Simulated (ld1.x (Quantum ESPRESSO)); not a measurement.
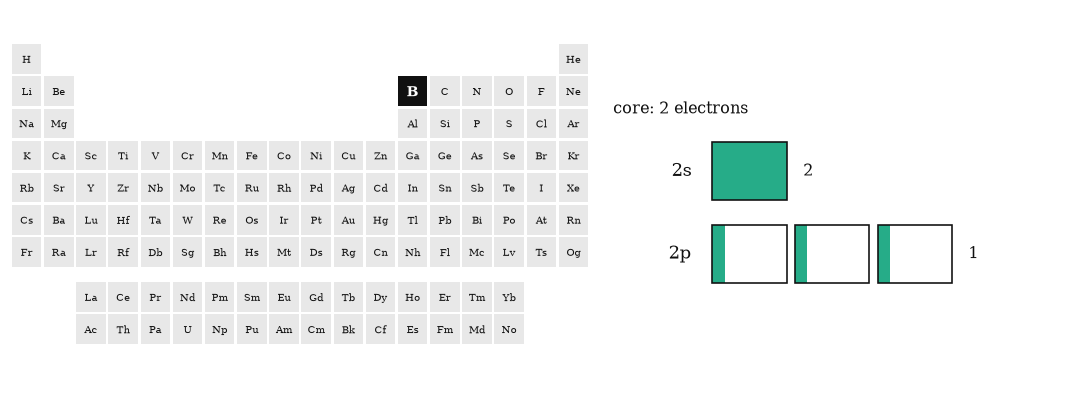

Left, the place of boron in the periodic table; right, the valence shells of the reference configuration: a box for each of the 2l + 1 orbitals, shaded by the share of the shell that is filled, with the electron count at the right.

**Run report: B, pseudopotential generation**

System: boron (B, Z = 5), core [He], reference valence 2s2 2p1, valence charge 3.
Method: PAW potential, PBE, scalar-relativistic, made with ld1.x (Quantum ESPRESSO) 7.5.

### Input file
```
 &input
   title='B', zed=5., rel=1, dft='PBE', iswitch=3,
   config='[He] 2s2 2p1 3d-2',
   nld=3, rlderiv=4.05, eminld=-3.0, emaxld=5.0, deld=0.02
 /
 &inputp
   pseudotype=3, lpaw=.true., tm=.true., lloc=-1, rcloc=1.55,
   nlcc=.false.,
   which_augfun='PSQ', rmatch_augfun=1.55,
   file_pseudopw='B.UPF', file_wfcaegen='ae.wfc', file_wfcncgen='nc.wfc', file_beta='beta', file_chi='chi', file_wfcusgen='us.wfc'
 /
6
2S  1  0   2.00   0.00  1.45  1.70  0.0
2S  1  0   0.00  -0.20  1.45  1.70  0.0
2P  2  1   1.00   0.00  3.50  3.74  0.0
2P  2  1   0.00   4.20  3.50  3.74  0.0
3D  3  2  -2.00   0.45  2.65  3.40  0.0
3D  3  2  -2.00   0.85  2.65  3.40  0.0
 &test
   configts(1)='2s2 2p1'
 /
```

### Input of the test run
```
 &input
   title='B', zed=5., rel=1, dft='PBE', iswitch=2,
   config='[He] 2s2 2p1 3d-2'
 /
 &test
   file_pseudo='B.UPF', nconf=8,
   configts(1)='2s2 2p1',
   configts(2)='2s2 2p0',
   configts(3)='2s1 2p0',
   configts(4)='2s2 2p0.5',
   configts(5)='2s1 2p1',
   configts(6)='2s1 2p2',
   configts(7)='2s2 2p1.3',
   configts(8)='2s0 2p3'
 /
```

Hardware: 1 CPU thread, shared host.

Command:
```bash
ld1.x < B.in > B.out
```

### The program's output
```
     Program LD1 v.7.5
     --------------------------- All-electron run ----------------------------

     B
     scalar relativistic calculation

     atomic number is  5.00
     dft =PBE   lsd =0 sic =0 latt =0  beta=0.20 tr2=1.0E-14
     Exchange-correlation= PBE
                           (   1   4   3   4   0   0   0)
     mesh =1059 r(mesh) = 101.04461 a.u. xmin = -7.00 dx = 0.01250
     1 Ry =  13.60569312 eV, c = 137.03599908

     n l     nl                  e(Ry)          e(Ha)          e(eV)
     1 0     1S 1( 2.00)       -13.2731        -6.6366      -180.5900
     2 0     2S 1( 2.00)        -0.6941        -0.3470        -9.4431
     2 1     2P 1( 1.00)        -0.2651        -0.1326        -3.6070

     final scf error:  7.5E-15 reached in  32 iterations

     Etot =     -49.206684 Ry,     -24.603342 Ha,    -669.491037 eV

     Ekin =      49.037301 Ry,      24.518651 Ha,     667.186471 eV
     Encl =    -113.771076 Ry,     -56.885538 Ha,   -1547.934352 eV
     Eh   =      23.125741 Ry,      11.562870 Ha,     314.641731 eV
     Exc  =      -7.598649 Ry,      -3.799325 Ha,    -103.384887 eV

     normalization and overlap integrals

     s(1S/1S) =  1.000000  <r> =   0.3294  <r2> =    0.1474  r(max) =   0.2103
     s(2S/2S) =  1.000000  <r> =   1.9516  <r2> =    4.5978  r(max) =   1.5152
     s(2P/2P) =  1.000000  <r> =   2.3015  <r2> =    6.8902  r(max) =   1.5731

     ------------------------ End of All-electron run ------------------------

     --------------------- Generating PAW atomic setup --------------------

      Generating local potential from pseudized AE potential:
      Matching radius rcloc =   1.5500

      Local pseudo, rcloc= 1.554 Estimated cut-off energy=     9.86 Ry

      Computing core charge for PAW:

       r > 0.69 : true rho core
       r < 0.69 : rho core = a sin(br)/r    a=   2.08  b=   3.83

      Integrated core pseudo-charge :   0.51
      Wfc-us  2S rcutus= 1.717  Estimated cut-off energy=    15.49 Ry
      Wfc-us  2S rcutus= 1.717  Estimated cut-off energy=    16.57 Ry
      Wfc-us  2P rcutus= 3.727  Estimated cut-off energy=     5.84 Ry
      Wfc-us  2P rcutus= 3.727  Estimated cut-off energy=     6.17 Ry
      Wfc-us  3D rcutus= 3.372  Estimated cut-off energy=     9.44 Ry
      Wfc-us  3D rcutus= 3.372  Estimated cut-off energy=    10.11 Ry

     Required augmentation: PSQ   radius:    1.550000

     Q pseudized with Bessel functions
     Expected ecutrho=     151.6396 due to l1=  2   l2=  2

     Estimated PAW energy =  -10.967327 Ryd

     The PAW screened D coefficients
     0.75763     0.59393     0.00000     0.00000     0.00000     0.00000
     0.59393     0.46609     0.00000     0.00000     0.00000     0.00000
     0.00000     0.00000    -0.20825    -0.08032     0.00000     0.00000
     0.00000     0.00000    -0.08032     0.11965     0.00000     0.00000
     0.00000     0.00000     0.00000     0.00000    -0.00048     0.00065
     0.00000     0.00000     0.00000     0.00000     0.00065     0.00389

     The PAW descreened D coefficients (US)
     0.38893     0.29657     0.00000     0.00000     0.00000     0.00000
     0.29657     0.22645     0.00000     0.00000     0.00000     0.00000
     0.00000     0.00000     0.80804     0.94945     0.00000     0.00000
     0.00000     0.00000     0.94945    -0.89550     0.00000     0.00000
     0.00000     0.00000     0.00000     0.00000     0.00564     0.01089
     0.00000     0.00000     0.00000     0.00000     0.01089     0.01981

     ------------------- End of pseudopotential generation -------------------

     --------------------------- All-electron run ----------------------------

     B
     scalar relativistic calculation

     atomic number is  5.00
     dft = SLA  PW   PBX  PBC   lsd =0 sic =0 latt =0  beta=0.20 tr2=1.0E-14
     Exchange-correlation=  SLA  PW   PBX  PBC
                           (   1   4   3   4   0   0   0)
     mesh =1059 r(mesh) = 101.04461 a.u. xmin = -7.00 dx = 0.01250
     1 Ry =  13.60569312 eV, c = 137.03599908

     n l     nl                  e(Ry)          e(Ha)          e(eV)
     1 0     1S 1( 2.00)       -13.2731        -6.6366      -180.5900
     2 0     2S 1( 2.00)        -0.6941        -0.3470        -9.4431
     2 1     2P 1( 1.00)        -0.2651        -0.1326        -3.6070

     final scf error:  7.5E-15 reached in  32 iterations

     Etot =     -49.206684 Ry,     -24.603342 Ha,    -669.491037 eV

     Ekin =      49.037301 Ry,      24.518651 Ha,     667.186471 eV
     Encl =    -113.771076 Ry,     -56.885538 Ha,   -1547.934352 eV
     Eh   =      23.125741 Ry,      11.562870 Ha,     314.641731 eV
     Exc  =      -7.598649 Ry,      -3.799325 Ha,    -103.384887 eV

     normalization and overlap integrals

     s(1S/1S) =  1.000000  <r> =   0.3294  <r2> =    0.1474  r(max) =   0.2103
     s(2S/2S) =  1.000000  <r> =   1.9516  <r2> =    4.5978  r(max) =   1.5152
     s(2P/2P) =  1.000000  <r> =   2.3015  <r2> =    6.8902  r(max) =   1.5731

     ------------------------ End of All-electron run ------------------------

     Computing logarithmic derivative in   4.04237
     Computing logarithmic derivative in   4.04237
     Computing the partial wave expansion
     R is outside the sphere for l=    0 j= 0.00
     R is outside the sphere for l=    0 j= 0.00
     R is outside the sphere for l=    1 j= 0.00
     R is outside the sphere for l=    1 j= 0.00
     R is outside the sphere for l=    2 j= 0.00
     R is outside the sphere for l=    2 j= 0.00

     ---------------------- Testing the pseudopotential ----------------------

     B
     scalar relativistic calculation

     atomic number is  5.00   valence charge is  3.00
     dft = SLA  PW   PBX  PBC   lsd =0 sic =0 latt =0  beta=0.20 tr2=1.0E-14
     mesh =1059 r(mesh) = 101.04461 xmin = -7.00 dx = 0.01250

     n l     nl             e AE (Ry)        e PS (Ry)    De AE-PS (Ry)
     1 0     2S   1( 2.00)       -0.69405       -0.69406        0.00000
     2 1     2P   1( 1.00)       -0.26511       -0.26511        0.00000

     eps = 3.9E-15  iter =  3

     Etot =     -49.206684 Ry,     -24.603342 Ha,    -669.491037 eV
     Etotps =   -10.967332 Ry,      -5.483666 Ha,    -149.218156 eV

     Ekin =       5.649058 Ry,       2.824529 Ha,      76.859345 eV
     Encl =     -13.016686 Ry,      -6.508343 Ha,    -177.101032 eV
     Ehrt =       3.998945 Ry,       1.999472 Ha,      54.408412 eV
     Ecxc =      -7.598649 Ry,      -3.799324 Ha,    -103.384881 eV

     ---------------------- End of pseudopotential test ----------------------
```

### Output of the test run (extracts)
```
     ---------------------- Testing the pseudopotential ----------------------

     B
     scalar relativistic calculation

     atomic number is  5.00   valence charge is  3.00
     dft =SLA  PW   PBX  PBC   lsd =0 sic =0 latt =0  beta=0.20 tr2=1.0E-14
     mesh =1059 r(mesh) = 101.04461 xmin = -7.00 dx = 0.01250

     n l     nl             e AE (Ry)        e PS (Ry)    De AE-PS (Ry)
     1 0     2S   1( 2.00)       -0.69405       -0.69406        0.00000
     2 1     2P   1( 1.00)       -0.26511       -0.26511        0.00000

     eps = 3.9E-15  iter =  3

     Etot =     -49.206684 Ry,     -24.603342 Ha,    -669.491038 eV
     Etotps =   -10.967332 Ry,      -5.483666 Ha,    -149.218156 eV

     Ekin =       5.649058 Ry,       2.824529 Ha,      76.859345 eV
     Encl =     -13.016686 Ry,      -6.508343 Ha,    -177.101032 eV
     Ehrt =       3.998945 Ry,       1.999472 Ha,      54.408412 eV
     Ecxc =      -7.598649 Ry,      -3.799324 Ha,    -103.384881 eV

     ---------------------- End of pseudopotential test ----------------------

     ---------------------- Testing the pseudopotential ----------------------

     B
     scalar relativistic calculation

     atomic number is  5.00   valence charge is  3.00
     dft =SLA  PW   PBX  PBC   lsd =0 sic =0 latt =0  beta=0.20 tr2=1.0E-14
     mesh =1059 r(mesh) = 101.04461 xmin = -7.00 dx = 0.01250

     n l     nl             e AE (Ry)        e PS (Ry)    De AE-PS (Ry)
     1 0     2S   1( 2.00)       -1.43403       -1.43411        0.00008
     2 1     2P   1( 0.00)       -0.98227       -0.98227        0.00000

     eps = 7.0E-15  iter = 32

     Etot =     -48.602552 Ry,     -24.301276 Ha,    -661.271411 eV
     Etotps =   -10.363206 Ry,      -5.181603 Ha,    -140.998601 eV
     dEtot_ae =       0.604131 Ry
     dEtot_ps =       0.604126 Ry,   Delta E=       0.000005 Ry

     Ekin =       5.065207 Ry,       2.532604 Ha,      68.915654 eV
     Encl =     -10.379546 Ry,      -5.189773 Ha,    -141.220924 eV
     Ehrt =       2.037207 Ry,       1.018604 Ha,      27.717614 eV
     Ecxc =      -7.086074 Ry,      -3.543037 Ha,     -96.410944 eV

     ---------------------- End of pseudopotential test ----------------------

     ---------------------- Testing the pseudopotential ----------------------

     B
     scalar relativistic calculation

     atomic number is  5.00   valence charge is  3.00
     dft =SLA  PW   PBX  PBC   lsd =0 sic =0 latt =0  beta=0.20 tr2=1.0E-14
     mesh =1059 r(mesh) = 101.04461 xmin = -7.00 dx = 0.01250

     n l     nl             e AE (Ry)        e PS (Ry)    De AE-PS (Ry)
     1 0     2S   1( 1.00)       -2.31339       -2.31445        0.00106
     2 1     2P   1( 0.00)       -1.87356       -2.04999        0.17643  !

     eps = 8.4E-15  iter = 54

     Etot =     -46.734041 Ry,     -23.367020 Ha,    -635.849013 eV
     Etotps =    -8.494202 Ry,      -4.247101 Ha,    -115.569512 eV
     dEtot_ae =       2.472643 Ry
     dEtot_ps =       2.473130 Ry,   Delta E=      -0.000487 Ry

     Ekin =       3.069205 Ry,       1.534602 Ha,      41.758658 eV
     Encl =      -5.724951 Ry,      -2.862475 Ha,     -77.891924 eV
     Ehrt =       0.551362 Ry,       0.275681 Ha,       7.501658 eV
     Ecxc =      -6.389818 Ry,      -3.194909 Ha,     -86.937904 eV

     ---------------------- End of pseudopotential test ----------------------

     ---------------------- Testing the pseudopotential ----------------------

     B
     scalar relativistic calculation

     atomic number is  5.00   valence charge is  3.00
     dft =SLA  PW   PBX  PBC   lsd =0 sic =0 latt =0  beta=0.20 tr2=1.0E-14
     mesh =1059 r(mesh) = 101.04461 xmin = -7.00 dx = 0.01250

     n l     nl             e AE (Ry)        e PS (Ry)    De AE-PS (Ry)
     1 0     2S   1( 2.00)       -1.03851       -1.03501       -0.00350
     2 1     2P   1( 0.50)       -0.59442       -0.59244       -0.00198

     eps = 6.3E-15  iter = 21

     Etot =     -48.994466 Ry,     -24.497233 Ha,    -666.603665 eV
     Etotps =   -10.755778 Ry,      -5.377889 Ha,    -146.339816 eV
     dEtot_ae =       0.212218 Ry
     dEtot_ps =       0.211554 Ry,   Delta E=       0.000664 Ry

     Ekin =       5.502733 Ry,       2.751366 Ha,      74.868496 eV
     Encl =     -11.894515 Ry,      -5.947258 Ha,    -161.833128 eV
     Ehrt =       3.006156 Ry,       1.503078 Ha,      40.900843 eV
     Ecxc =      -7.370152 Ry,      -3.685076 Ha,    -100.276027 eV

     ---------------------- End of pseudopotential test ----------------------
```

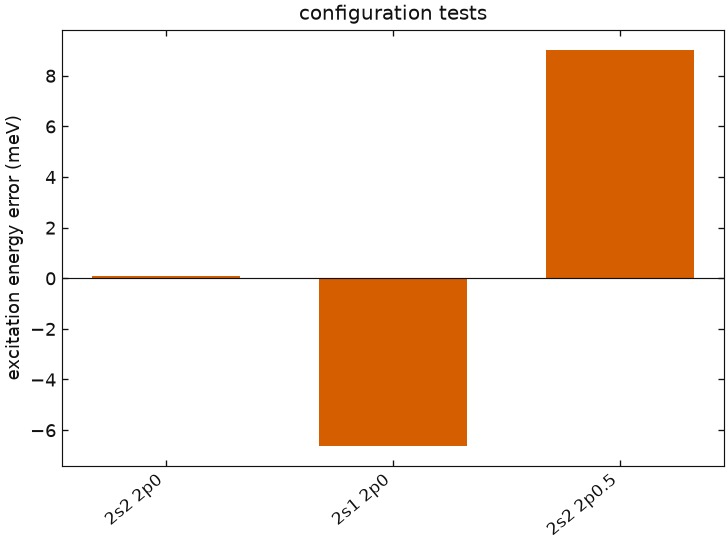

Errors, all-electron minus pseudo, of the energies of valence configurations relative to the unpolarised reference 2s2 2p1. Not all tests gave a result: test run stopped at test 4 of 7 (negative rho).

- Worst configuration: 2s2 2p0.5 (charge +0.5): the error is +9.0 meV on an all-electron energy of +2.89 eV relative to the reference, or 0.31 %.
- Configurations within 10 meV and within 50 meV: 3 and 3 of 3.

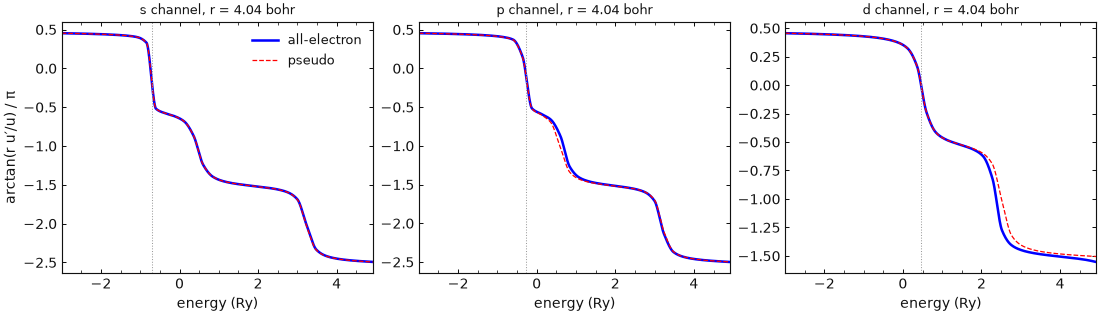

Unwrapped phase arctan(r u′/u) in units of π against energy, all-electron (solid) and pseudo (dashed); the pseudo phase is matched to the all-electron one at the reference energy. Here u = r R(r). A near-vertical step is a level narrower than the spacing of the points behind the curves. The dotted line marks the reference energy of the channel.

- Range over which the phases agree within 0.05 rad: s: over the whole range drawn; p: up to about 0.2 Ry; d: up to about 2.0 Ry.
- Ghost states: the plot shows none: the two phases stay within 0.84 rad of each other in all channels drawn. The separate test gives: no ghost state below the valence levels in the s, p, d, f channels.
- First channel to depart above its reference energy: the p channel: its phase error passes 0.05 rad 0.4 Ry above its reference energy, against 1.5 Ry for d.

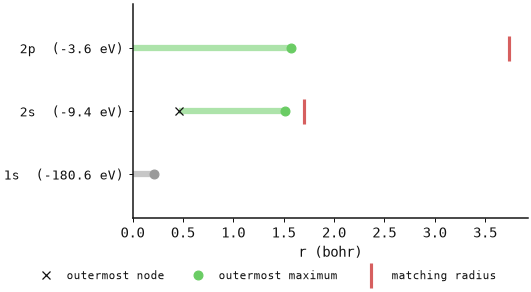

Outer shells of the all-electron reference atom: each bar runs from the outermost node (or the nucleus) to the outermost maximum of u(r); the tick is the radius chosen for the pseudo-wave. Shells without a tick have no pseudo-wave of their own. Levels, nodes and maxima are from ld1.x, scalar-relativistic.

- Radii against the shells: 2s: 1.70 bohr, outside the maximum; 2p: 3.74 bohr, outside the maximum.

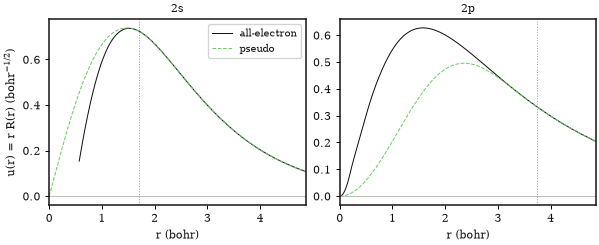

All-electron valence functions (solid) with their pseudo partners (dashed). Dotted lines mark the matching radii. The innermost oscillations of some all-electron curves aren't drawn. Pseudo-waves: 2s has no node; 2p has no node.

### Results in brief

- outcome: generated
- cutoffs needed: 6 Ry or less and 8 Ry (the cutoffs, on a coarse ladder, from which the occupation-weighted sum of valence levels, in a spherical-Bessel basis at the reference potential, stays within 10 and 1 mRy of its value at 400 Ry); ghost states and empty shells don't enter this sum
- ghost test: no ghost state below the valence levels in the s, p, d, f channels (spherical-Bessel basis up to 400 Ry, 20 bohr box)
- configuration tests: test run stopped at test 4 of 7 (negative rho)
- lowest eigenvalue of the overlap operator S in a Bessel basis (separate test): 0.15 (p channel)
- density cutoff estimated by the generator: 152 Ry
- largest excitation error among the tests solved: +9.0 meV (all-electron minus pseudo) for 2s2 2p0.5
- range over which the phases arctan(r u′/u) at the test radius agree within 0.05 rad (a looser test near the poles than one of phase shifts): s: over the whole range computed; p: up to about 0.2 Ry; d: up to about 2.0 Ry
- wall time: 1.7 s
